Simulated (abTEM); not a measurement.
# High-resolution microscope picture of BaTiO₃ along [100]

BaTiO₃ in the tetragonal space group P4mm, a = 3.999 Å and c = 4.208 Å. Simulated picture (abTEM, multislice) for a parallel beam of 200 keV electrons through 12 Å of crystal, with a spherical aberration of 2.0 µm and a 35 mrad aperture. Underfocus counts as positive. On the right, the intensity at the marked columns in five pictures at separate settings of the focus.

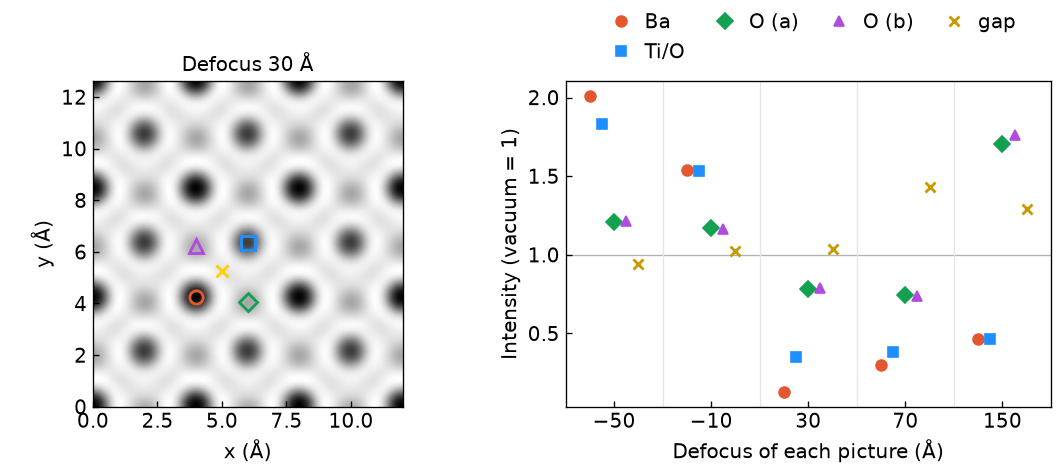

The Ba column is dark at a defocus of 30 Å (0.13 of the vacuum level) and bright at −50 Å (2.01). Whether atoms look dark or bright is a matter of focus, which is why such pictures are read beside a simulation. In the picture shown, the darkest of these places is the Ba column (0.13) and the brightest the gap (1.03).

The run (abTEM, HRTEM image, BaTiO3) took 4.1 s on 1 thread of Arm Neoverse V1, shared host.
